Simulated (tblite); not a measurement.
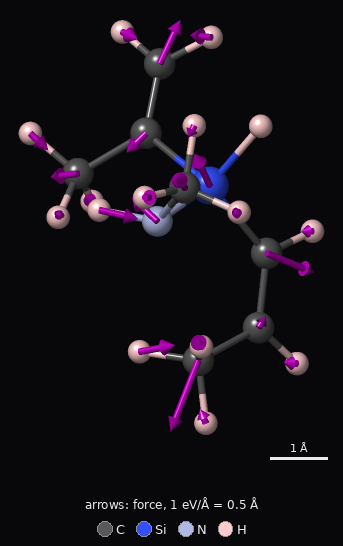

Starting geometry of C7H15NSi with the computed forces as purple arrows. The picture is a ball-and-stick view, seen from a free direction.

Computed with GFN2-xTB geometry optimisation, gas phase (tblite 0.8.0). 

Is this structure relaxed? If not, where do the atoms go?

It isn't relaxed: the largest force vector, on a C atom, is 2.70 eV/Å. The final displacements have little in common with the starting forces (cosine between the two patterns 0.16). The energy falls by 85.7 kJ/mol in 176 geometry steps. The atom that moves furthest after the best rigid fit is an H atom (1.43 Å). Largest moves by element: H 1.43 Å, N 0.65 Å, C 0.60 Å, Si 0.44 Å. Near-neighbour distances that change, for instance: C–Si 1.807 → 1.888 Å, C–H 1.136 → 1.091 Å, H–N 1.054 → 1.010 Å, N–Si 1.771 → 1.730 Å. Among the angles between lasting bonds that change: Si–N–C 109.3° → 122.4°, N–Si–H 106.6° → 114.4°, C–C–C 119.0° → 126.3°. Among other motions, groups turn about C–C by about 55°, N–Si by about 50°, C–C by about 30°. The run took 2.8 s on 1 thread of Arm Neoverse N1 (shared host).
